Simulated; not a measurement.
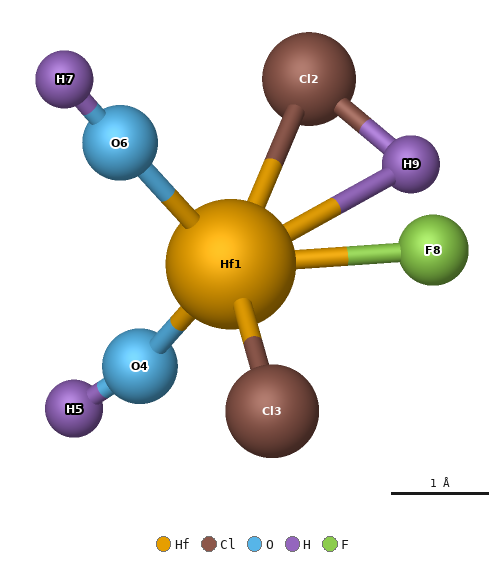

The structure as given in the input (ball-and-stick view, seen at a tilt; atoms are numbered from 1 in the order of the input). Sticks mark near contacts.

## Run report: HfH3Cl2O2F, molecular dynamics (part 1 of 5)

The run: molecular dynamics of HfH3Cl2O2F. Method and program: RKS B3LYP-D4/def2-SVP.

It belongs to a series of runs on one base structure; here: dynamics from the highest image of the converged band. Figures and captions count atoms from 1; the log counts them from 0 in places.

## Input
```yaml
crystal:
  periodic: [false, false, false]
  atoms:
    - { symbol: Hf, position_ang: [0.126502, 0.232516, -0.009262] }
    - { symbol: Cl, position_ang: [-0.623347, 0.635595, 2.585963] }
    - { symbol: Cl, position_ang: [1.788683, 0.018514, -1.700742] }
    - { symbol: O, position_ang: [-1.127277, 1.456042, -0.760085] }
    - { symbol: H, position_ang: [-1.870079, 1.848758, -1.222128] }
    - { symbol: O, position_ang: [-0.562394, -1.543956, 0.04725] }
    - { symbol: H, position_ang: [-0.937644, -2.422912, 0.110993] }
    - { symbol: F, position_ang: [1.571765, 1.127987, 1.266463] }
    - { symbol: H, position_ang: [0.766289, 1.070559, 2.155548] }
basis:
  gaussian: { orbitals: def2-SVP }
hamiltonian:
  xc: b3lyp
  dispersion: d4
md:
  timestep: 0.5
  n_steps: 200
  ensemble: nve
  temperature: 100.0
  initial_velocities: maxwell_boltzmann
  seed: 11909
```

Hardware: 4 threads of Arm Neoverse V1, 24 GiB of memory available, shared host.

Launched with:
```bash
dft run input.yaml --threads 4 --pin off --max-ram 5120MiB --backend cpu --events-out ev --progress --plain --runs-dir out
```

## What the program printed
```
Engine: dft, aarch64-unknown-linux-gnu
Functional definition: B3LYP
  parameter a0 = 0.2
  parameter ax = 0.72
  parameter ac = 0.81
  exchange = (1 - a0 - ax)*slater_x + ax*b88_x + a0*exact_x
  correlation = (1 - ac)*vwn_rpa_c + ac*lyp_c
1266 factors; integrals over basis functions are off by at most 2.4e-4 eV
mean field evaluation 1: about -33195.9963 eV, gradient 8.3e1 eV
mean field evaluation 2: about -33116.5490 eV, gradient 2.2e2 eV
mean field evaluation 4: about -33207.8496 eV, gradient 1.3e1 eV
mean field evaluation 8: about -33208.1949 eV, gradient 6.0e-1 eV
mean field evaluation 16: about -33208.1958 eV, gradient 1.1e-4 eV
mean field -33208.19579909 eV, -1220.3786862929 hartree, gradient 1.6e-5 eV, S^2 0.000000; 0 other end points of the search recorded, 0 dependent functions left out
the calculation of the forces begins
reference -33208.19614134 eV, -1220.3786988706 hartree; 37, 37 occupied and 88, 88 virtual orbitals, 1266 factors
md step     0: t =     0.00 fs  T =   100.0 K  F+E_penalty+E_count = -33208.55104120 eV  E_kin = 0.090482 eV  conserved = -33208.46055920 eV  (30 SCF iters)
these checks for a lower state are left out or cut short: starts, cluster_reference, orbital_swaps, neighbouring_geometries, increment
1266 factors; integrals over basis functions are off by at most 2.3e-4 eV
mean field -33208.19476817 eV, -1220.3786484073 hartree, gradient 1.2e-5 eV, S^2 0.000000; 0 other end points of the search recorded, 0 dependent functions left out
the calculation of the forces begins
reference -33208.19511038 eV, -1220.3786609835 hartree; 37, 37 occupied and 88, 88 virtual orbitals, 1266 factors
md step     1: t =     0.50 fs  T =    99.0 K  F+E_penalty+E_count = -33208.55008554 eV  E_kin = 0.089539 eV  conserved = -33208.46054638 eV  (34 SCF iters, 3 dispersion substeps)
[... from here on the SCF iterations and repeated set-up lines of each step are left out, up to the last step ...]
md step     2: t =     1.00 fs  T =    96.0 K  F+E_penalty+E_count = -33208.54734908 eV  E_kin = 0.086836 eV  conserved = -33208.46051327 eV  (32 SCF iters, 3 dispersion substeps)
md step     3: t =     1.50 fs  T =    91.6 K  F+E_penalty+E_count = -33208.54334573 eV  E_kin = 0.082871 eV  conserved = -33208.46047479 eV  (33 SCF iters, 3 dispersion substeps)
md step     4: t =     2.00 fs  T =    86.5 K  F+E_penalty+E_count = -33208.53867621 eV  E_kin = 0.078230 eV  conserved = -33208.46044606 eV  (34 SCF iters, 3 dispersion substeps)
md step     5: t =     2.50 fs  T =    81.1 K  F+E_penalty+E_count = -33208.53379431 eV  E_kin = 0.073359 eV  conserved = -33208.46043511 eV  (34 SCF iters, 3 dispersion substeps)
md step     6: t =     3.00 fs  T =    75.6 K  F+E_penalty+E_count = -33208.52888107 eV  E_kin = 0.068442 eV  conserved = -33208.46043913 eV  (34 SCF iters, 3 dispersion substeps)
md step     7: t =     3.50 fs  T =    70.1 K  F+E_penalty+E_count = -33208.52388250 eV  E_kin = 0.063434 eV  conserved = -33208.46044822 eV  (34 SCF iters, 3 dispersion substeps)
md step     8: t =     4.00 fs  T =    64.4 K  F+E_penalty+E_count = -33208.51867721 eV  E_kin = 0.058230 eV  conserved = -33208.46044766 eV  (34 SCF iters, 3 dispersion substeps)
md step     9: t =     4.50 fs  T =    58.4 K  F+E_penalty+E_count = -33208.51329515 eV  E_kin = 0.052867 eV  conserved = -33208.46042837 eV  (34 SCF iters, 3 dispersion substeps)
md step    10: t =     5.00 fs  T =    52.7 K  F+E_penalty+E_count = -33208.50805866 eV  E_kin = 0.047667 eV  conserved = -33208.46039132 eV  (33 SCF iters, 3 dispersion substeps)
md step    11: t =     5.50 fs  T =    47.8 K  F+E_penalty+E_count = -33208.50356055 eV  E_kin = 0.043211 eV  conserved = -33208.46034910 eV  (33 SCF iters, 3 dispersion substeps)
md step    12: t =     6.00 fs  T =    44.4 K  F+E_penalty+E_count = -33208.50046540 eV  E_kin = 0.040145 eV  conserved = -33208.46031997 eV  (34 SCF iters, 3 dispersion substeps)
md step    13: t =     6.50 fs  T =    43.0 K  F+E_penalty+E_count = -33208.49922677 eV  E_kin = 0.038909 eV  conserved = -33208.46031772 eV  (35 SCF iters, 3 dispersion substeps)
md step    14: t =     7.00 fs  T =    43.7 K  F+E_penalty+E_count = -33208.49987579 eV  E_kin = 0.039532 eV  conserved = -33208.46034339 eV  (35 SCF iters, 3 dispersion substeps)
md step    15: t =     7.50 fs  T =    46.0 K  F+E_penalty+E_count = -33208.50200683 eV  E_kin = 0.041622 eV  conserved = -33208.46038448 eV  (35 SCF iters, 3 dispersion substeps)
md step    16: t =     8.00 fs  T =    49.2 K  F+E_penalty+E_count = -33208.50497055 eV  E_kin = 0.044548 eV  conserved = -33208.46042252 eV  (35 SCF iters, 3 dispersion substeps)
md step    17: t =     8.50 fs  T =    52.7 K  F+E_penalty+E_count = -33208.50816019 eV  E_kin = 0.047717 eV  conserved = -33208.46044350 eV  (30 SCF iters, 3 dispersion substeps)
md step    18: t =     9.00 fs  T =    56.1 K  F+E_penalty+E_count = -33208.51123093 eV  E_kin = 0.050786 eV  conserved = -33208.46044487 eV  (34 SCF iters, 3 dispersion substeps)
md step    19: t =     9.50 fs  T =    59.4 K  F+E_penalty+E_count = -33208.51414460 eV  E_kin = 0.053709 eV  conserved = -33208.46043517 eV  (34 SCF iters, 3 dispersion substeps)
md step    20: t =    10.00 fs  T =    62.6 K  F+E_penalty+E_count = -33208.51703996 eV  E_kin = 0.056612 eV  conserved = -33208.46042834 eV  (34 SCF iters, 3 dispersion substeps)
md step    21: t =    10.50 fs  T =    65.8 K  F+E_penalty+E_count = -33208.52001663 eV  E_kin = 0.059580 eV  conserved = -33208.46043618 eV  (33 SCF iters, 3 dispersion substeps)
md step    22: t =    11.00 fs  T =    69.1 K  F+E_penalty+E_count = -33208.52295374 eV  E_kin = 0.062492 eV  conserved = -33208.46046127 eV  (34 SCF iters, 3 dispersion substeps)
md step    23: t =    11.50 fs  T =    71.8 K  F+E_penalty+E_count = -33208.52546269 eV  E_kin = 0.064966 eV  conserved = -33208.46049667 eV  (33 SCF iters, 3 dispersion substeps)
md step    24: t =    12.00 fs  T =    73.5 K  F+E_penalty+E_count = -33208.52699815 eV  E_kin = 0.066470 eV  conserved = -33208.46052789 eV  (33 SCF iters, 3 dispersion substeps)
md step    25: t =    12.50 fs  T =    73.5 K  F+E_penalty+E_count = -33208.52708297 eV  E_kin = 0.066543 eV  conserved = -33208.46053997 eV  (33 SCF iters, 3 dispersion substeps)
md step    26: t =    13.00 fs  T =    71.9 K  F+E_penalty+E_count = -33208.52553922 eV  E_kin = 0.065014 eV  conserved = -33208.46052515 eV  (33 SCF iters, 3 dispersion substeps)
md step    27: t =    13.50 fs  T =    68.7 K  F+E_penalty+E_count = -33208.52260611 eV  E_kin = 0.062118 eV  conserved = -33208.46048769 eV  (34 SCF iters, 3 dispersion substeps)
md step    28: t =    14.00 fs  T =    64.6 K  F+E_penalty+E_count = -33208.51887158 eV  E_kin = 0.058428 eV  conserved = -33208.46044353 eV  (33 SCF iters, 3 dispersion substeps)
md step    29: t =    14.50 fs  T =    60.4 K  F+E_penalty+E_count = -33208.51503354 eV  E_kin = 0.054624 eV  conserved = -33208.46040995 eV  (34 SCF iters, 3 dispersion substeps)
md step    30: t =    15.00 fs  T =    56.6 K  F+E_penalty+E_count = -33208.51162017 eV  E_kin = 0.051221 eV  conserved = -33208.46039873 eV  (33 SCF iters, 3 dispersion substeps)
md step    31: t =    15.50 fs  T =    53.5 K  F+E_penalty+E_count = -33208.50881558 eV  E_kin = 0.048408 eV  conserved = -33208.46040749 eV  (34 SCF iters, 3 dispersion substeps)
md step    32: t =    16.00 fs  T =    50.9 K  F+E_penalty+E_count = -33208.50649579 eV  E_kin = 0.046073 eV  conserved = -33208.46042246 eV  (34 SCF iters, 3 dispersion substeps)
md step    33: t =    16.50 fs  T =    48.6 K  F+E_penalty+E_count = -33208.50443853 eV  E_kin = 0.044011 eV  conserved = -33208.46042758 eV  (26 SCF iters, 3 dispersion substeps)
md step    34: t =    17.00 fs  T =    46.6 K  F+E_penalty+E_count = -33208.50256972 eV  E_kin = 0.042155 eV  conserved = -33208.46041422 eV  (25 SCF iters, 3 dispersion substeps)
md step    35: t =    17.50 fs  T =    45.0 K  F+E_penalty+E_count = -33208.50109753 eV  E_kin = 0.040712 eV  conserved = -33208.46038573 eV  (26 SCF iters, 3 dispersion substeps)
md step    36: t =    18.00 fs  T =    44.3 K  F+E_penalty+E_count = -33208.50046298 eV  E_kin = 0.040108 eV  conserved = -33208.46035499 eV  (30 SCF iters, 3 dispersion substeps)
md step    37: t =    18.50 fs  T =    45.1 K  F+E_penalty+E_count = -33208.50114129 eV  E_kin = 0.040804 eV  conserved = -33208.46033753 eV  (34 SCF iters, 3 dispersion substeps)
md step    38: t =    19.00 fs  T =    47.6 K  F+E_penalty+E_count = -33208.50340095 eV  E_kin = 0.043057 eV  conserved = -33208.46034382 eV  (34 SCF iters, 3 dispersion substeps)
md step    39: t =    19.50 fs  T =    51.7 K  F+E_penalty+E_count = -33208.50714057 eV  E_kin = 0.046766 eV  conserved = -33208.46037432 eV  (34 SCF iters, 3 dispersion substeps)
md step    40: t =    20.00 fs  T =    56.9 K  F+E_penalty+E_count = -33208.51188207 eV  E_kin = 0.051463 eV  conserved = -33208.46041908 eV  (34 SCF iters, 3 dispersion substeps)
md step    41: t =    20.50 fs  T =    62.4 K  F+E_penalty+E_count = -33208.51692643 eV  E_kin = 0.056464 eV  conserved = -33208.46046206 eV  (34 SCF iters, 3 dispersion substeps)
md step    42: t =    21.00 fs  T =    67.5 K  F+E_penalty+E_count = -33208.52160222 eV  E_kin = 0.061114 eV  conserved = -33208.46048821 eV  (34 SCF iters, 3 dispersion substeps)
md step    43: t =    21.50 fs  T =    71.8 K  F+E_penalty+E_count = -33208.52549335 eV  E_kin = 0.065001 eV  conserved = -33208.46049265 eV  (34 SCF iters, 3 dispersion substeps)
md step    44: t =    22.00 fs  T =    75.2 K  F+E_penalty+E_count = -33208.52852512 eV  E_kin = 0.068044 eV  conserved = -33208.46048117 eV  (34 SCF iters, 3 dispersion substeps)
md step    45: t =    22.50 fs  T =    77.8 K  F+E_penalty+E_count = -33208.53086827 eV  E_kin = 0.070399 eV  conserved = -33208.46046885 eV  (34 SCF iters, 3 dispersion substeps)
md step    46: t =    23.00 fs  T =    79.8 K  F+E_penalty+E_count = -33208.53270675 eV  E_kin = 0.072236 eV  conserved = -33208.46047053 eV  (34 SCF iters, 3 dispersion substeps)
md step    47: t =    23.50 fs  T =    81.3 K  F+E_penalty+E_count = -33208.53401136 eV  E_kin = 0.073520 eV  conserved = -33208.46049114 eV  (33 SCF iters, 3 dispersion substeps)
md step    48: t =    24.00 fs  T =    81.7 K  F+E_penalty+E_count = -33208.53446458 eV  E_kin = 0.073942 eV  conserved = -33208.46052212 eV  (33 SCF iters, 3 dispersion substeps)
md step    49: t =    24.50 fs  T =    80.7 K  F+E_penalty+E_count = -33208.53359155 eV  E_kin = 0.073045 eV  conserved = -33208.46054634 eV  (34 SCF iters, 3 dispersion substeps)
md step    50: t =    25.00 fs  T =    77.9 K  F+E_penalty+E_count = -33208.53102235 eV  E_kin = 0.070474 eV  conserved = -33208.46054828 eV  (33 SCF iters, 3 dispersion substeps)
md step    51: t =    25.50 fs  T =    73.2 K  F+E_penalty+E_count = -33208.52673256 eV  E_kin = 0.066210 eV  conserved = -33208.46052224 eV  (33 SCF iters, 3 dispersion substeps)
md step    52: t =    26.00 fs  T =    67.0 K  F+E_penalty+E_count = -33208.52113176 eV  E_kin = 0.060657 eV  conserved = -33208.46047506 eV  (33 SCF iters, 3 dispersion substeps)
md step    53: t =    26.50 fs  T =    60.3 K  F+E_penalty+E_count = -33208.51495987 eV  E_kin = 0.054538 eV  conserved = -33208.46042209 eV  (33 SCF iters, 3 dispersion substeps)
md step    54: t =    27.00 fs  T =    53.8 K  F+E_penalty+E_count = -33208.50905034 eV  E_kin = 0.048671 eV  conserved = -33208.46037977 eV  (31 SCF iters, 3 dispersion substeps)
md step    55: t =    27.50 fs  T =    48.3 K  F+E_penalty+E_count = -33208.50407440 eV  E_kin = 0.043716 eV  conserved = -33208.46035852 eV  (33 SCF iters, 3 dispersion substeps)
md step    56: t =    28.00 fs  T =    44.2 K  F+E_penalty+E_count = -33208.50037817 eV  E_kin = 0.040019 eV  conserved = -33208.46035870 eV  (34 SCF iters, 3 dispersion substeps)
md step    57: t =    28.50 fs  T =    41.6 K  F+E_penalty+E_count = -33208.49797600 eV  E_kin = 0.037605 eV  conserved = -33208.46037119 eV  (34 SCF iters, 3 dispersion substeps)
md step    58: t =    29.00 fs  T =    40.1 K  F+E_penalty+E_count = -33208.49669074 eV  E_kin = 0.036308 eV  conserved = -33208.46038239 eV  (35 SCF iters, 3 dispersion substeps)
md step    59: t =    29.50 fs  T =    39.8 K  F+E_penalty+E_count = -33208.49636251 eV  E_kin = 0.035981 eV  conserved = -33208.46038169 eV  (34 SCF iters, 3 dispersion substeps)
md step    60: t =    30.00 fs  T =    40.5 K  F+E_penalty+E_count = -33208.49701059 eV  E_kin = 0.036643 eV  conserved = -33208.46036757 eV  (34 SCF iters, 3 dispersion substeps)
md step    61: t =    30.50 fs  T =    42.6 K  F+E_penalty+E_count = -33208.49885213 eV  E_kin = 0.038502 eV  conserved = -33208.46034991 eV  (34 SCF iters, 3 dispersion substeps)
md step    62: t =    31.00 fs  T =    46.2 K  F+E_penalty+E_count = -33208.50215167 eV  E_kin = 0.041808 eV  conserved = -33208.46034372 eV  (34 SCF iters, 3 dispersion substeps)
md step    63: t =    31.50 fs  T =    51.5 K  F+E_penalty+E_count = -33208.50698560 eV  E_kin = 0.046624 eV  conserved = -33208.46036155 eV  (35 SCF iters, 3 dispersion substeps)
md step    64: t =    32.00 fs  T =    58.2 K  F+E_penalty+E_count = -33208.51306000 eV  E_kin = 0.052657 eV  conserved = -33208.46040333 eV  (34 SCF iters, 3 dispersion substeps)
md step    65: t =    32.50 fs  T =    65.5 K  F+E_penalty+E_count = -33208.51971252 eV  E_kin = 0.059256 eV  conserved = -33208.46045629 eV  (34 SCF iters, 3 dispersion substeps)
md step    66: t =    33.00 fs  T =    72.5 K  F+E_penalty+E_count = -33208.52610958 eV  E_kin = 0.065608 eV  conserved = -33208.46050169 eV  (33 SCF iters, 3 dispersion substeps)
md step    67: t =    33.50 fs  T =    78.5 K  F+E_penalty+E_count = -33208.53153567 eV  E_kin = 0.071011 eV  conserved = -33208.46052487 eV  (34 SCF iters, 3 dispersion substeps)
md step    68: t =    34.00 fs  T =    83.0 K  F+E_penalty+E_count = -33208.53562113 eV  E_kin = 0.075099 eV  conserved = -33208.46052220 eV  (33 SCF iters, 3 dispersion substeps)
md step    69: t =    34.50 fs  T =    86.1 K  F+E_penalty+E_count = -33208.53840071 eV  E_kin = 0.077899 eV  conserved = -33208.46050156 eV  (34 SCF iters, 3 dispersion substeps)
md step    70: t =    35.00 fs  T =    88.1 K  F+E_penalty+E_count = -33208.54019290 eV  E_kin = 0.079716 eV  conserved = -33208.46047735 eV  (34 SCF iters, 3 dispersion substeps)
md step    71: t =    35.50 fs  T =    89.4 K  F+E_penalty+E_count = -33208.54137736 eV  E_kin = 0.080914 eV  conserved = -33208.46046307 eV  (33 SCF iters, 3 dispersion substeps)
md step    72: t =    36.00 fs  T =    90.3 K  F+E_penalty+E_count = -33208.54218593 eV  E_kin = 0.081722 eV  conserved = -33208.46046434 eV  (34 SCF iters, 3 dispersion substeps)
md step    73: t =    36.50 fs  T =    90.8 K  F+E_penalty+E_count = -33208.54261009 eV  E_kin = 0.082133 eV  conserved = -33208.46047717 eV  (30 SCF iters, 3 dispersion substeps)
md step    74: t =    37.00 fs  T =    90.6 K  F+E_penalty+E_count = -33208.54246455 eV  E_kin = 0.081975 eV  conserved = -33208.46048935 eV  (34 SCF iters, 3 dispersion substeps)
md step    75: t =    37.50 fs  T =    89.6 K  F+E_penalty+E_count = -33208.54157700 eV  E_kin = 0.081090 eV  conserved = -33208.46048673 eV  (33 SCF iters, 3 dispersion substeps)
md step    76: t =    38.00 fs  T =    87.9 K  F+E_penalty+E_count = -33208.54000562 eV  E_kin = 0.079544 eV  conserved = -33208.46046114 eV  (33 SCF iters, 3 dispersion substeps)
md step    77: t =    38.50 fs  T =    85.9 K  F+E_penalty+E_count = -33208.53816242 eV  E_kin = 0.077746 eV  conserved = -33208.46041609 eV  (33 SCF iters, 3 dispersion substeps)
md step    78: t =    39.00 fs  T =    84.4 K  F+E_penalty+E_count = -33208.53675569 eV  E_kin = 0.076389 eV  conserved = -33208.46036643 eV  (34 SCF iters, 3 dispersion substeps)
md step    79: t =    39.50 fs  T =    84.2 K  F+E_penalty+E_count = -33208.53655699 eV  E_kin = 0.076225 eV  conserved = -33208.46033228 eV  (34 SCF iters, 3 dispersion substeps)
md step    80: t =    40.00 fs  T =    86.0 K  F+E_penalty+E_count = -33208.53809718 eV  E_kin = 0.077770 eV  conserved = -33208.46032748 eV  (34 SCF iters, 3 dispersion substeps)
md step    81: t =    40.50 fs  T =    89.6 K  F+E_penalty+E_count = -33208.54145255 eV  E_kin = 0.081099 eV  conserved = -33208.46035345 eV  (34 SCF iters, 3 dispersion substeps)
md step    82: t =    41.00 fs  T =    94.9 K  F+E_penalty+E_count = -33208.54622457 eV  E_kin = 0.085825 eV  conserved = -33208.46039955 eV  (34 SCF iters, 3 dispersion substeps)
md step    83: t =    41.50 fs  T =   100.9 K  F+E_penalty+E_count = -33208.55170354 eV  E_kin = 0.091252 eV  conserved = -33208.46045193 eV  (34 SCF iters, 3 dispersion substeps)
md step    84: t =    42.00 fs  T =   106.8 K  F+E_penalty+E_count = -33208.55709442 eV  E_kin = 0.096594 eV  conserved = -33208.46050080 eV  (34 SCF iters, 3 dispersion substeps)
md step    85: t =    42.50 fs  T =   111.8 K  F+E_penalty+E_count = -33208.56167639 eV  E_kin = 0.101131 eV  conserved = -33208.46054508 eV  (33 SCF iters, 3 dispersion substeps)
md step    86: t =    43.00 fs  T =   115.2 K  F+E_penalty+E_count = -33208.56483363 eV  E_kin = 0.104245 eV  conserved = -33208.46058866 eV  (33 SCF iters, 3 dispersion substeps)
md step    87: t =    43.50 fs  T =   116.5 K  F+E_penalty+E_count = -33208.56600735 eV  E_kin = 0.105375 eV  conserved = -33208.46063230 eV  (34 SCF iters, 3 dispersion substeps)
md step    88: t =    44.00 fs  T =   115.0 K  F+E_penalty+E_count = -33208.56468886 eV  E_kin = 0.104023 eV  conserved = -33208.46066599 eV  (34 SCF iters, 3 dispersion substeps)
md step    89: t =    44.50 fs  T =   110.4 K  F+E_penalty+E_count = -33208.56056588 eV  E_kin = 0.099898 eV  conserved = -33208.46066813 eV  (34 SCF iters, 3 dispersion substeps)
md step    90: t =    45.00 fs  T =   103.0 K  F+E_penalty+E_count = -33208.55383166 eV  E_kin = 0.093217 eV  conserved = -33208.46061508 eV  (34 SCF iters, 3 dispersion substeps)
md step    91: t =    45.50 fs  T =    93.9 K  F+E_penalty+E_count = -33208.54550612 eV  E_kin = 0.085005 eV  conserved = -33208.46050116 eV  (31 SCF iters, 3 dispersion substeps)
md step    92: t =    46.00 fs  T =    85.2 K  F+E_penalty+E_count = -33208.53748673 eV  E_kin = 0.077132 eV  conserved = -33208.46035440 eV  (34 SCF iters, 3 dispersion substeps)
md step    93: t =    46.50 fs  T =    79.4 K  F+E_penalty+E_count = -33208.53210368 eV  E_kin = 0.071871 eV  conserved = -33208.46023293 eV  (34 SCF iters, 3 dispersion substeps)
md step    94: t =    47.00 fs  T =    78.5 K  F+E_penalty+E_count = -33208.53124616 eV  E_kin = 0.071051 eV  conserved = -33208.46019540 eV  (33 SCF iters, 3 dispersion substeps)
md step    95: t =    47.50 fs  T =    83.1 K  F+E_penalty+E_count = -33208.53549230 eV  E_kin = 0.075228 eV  conserved = -33208.46026439 eV  (33 SCF iters, 3 dispersion substeps)
md step    96: t =    48.00 fs  T =    92.1 K  F+E_penalty+E_count = -33208.54377033 eV  E_kin = 0.083358 eV  conserved = -33208.46041227 eV  (33 SCF iters, 3 dispersion substeps)
md step    97: t =    48.50 fs  T =   103.0 K  F+E_penalty+E_count = -33208.55375984 eV  E_kin = 0.093180 eV  conserved = -33208.46057990 eV  (34 SCF iters, 3 dispersion substeps)
md step    98: t =    49.00 fs  T =   112.8 K  F+E_penalty+E_count = -33208.56277772 eV  E_kin = 0.102069 eV  conserved = -33208.46070917 eV  (34 SCF iters, 3 dispersion substeps)
md step    99: t =    49.50 fs  T =   119.3 K  F+E_penalty+E_count = -33208.56867661 eV  E_kin = 0.107910 eV  conserved = -33208.46076617 eV  (34 SCF iters, 3 dispersion substeps)
md step   100: t =    50.00 fs  T =   121.2 K  F+E_penalty+E_count = -33208.57040315 eV  E_kin = 0.109658 eV  conserved = -33208.46074541 eV  (34 SCF iters, 3 dispersion substeps)
md step   101: t =    50.50 fs  T =   118.8 K  F+E_penalty+E_count = -33208.56811915 eV  E_kin = 0.107455 eV  conserved = -33208.46066418 eV  (34 SCF iters, 3 dispersion substeps)
md step   102: t =    51.00 fs  T =   113.2 K  F+E_penalty+E_count = -33208.56296493 eV  E_kin = 0.102413 eV  conserved = -33208.46055145 eV  (34 SCF iters, 3 dispersion substeps)
```

Cost: the B3LYP-D4/def2-SVP dynamics run behind this (9 atoms in its input) needed 9.7 min of wall time on 4 threads of Arm Neoverse V1. The machine was shared, and the program was a development build.
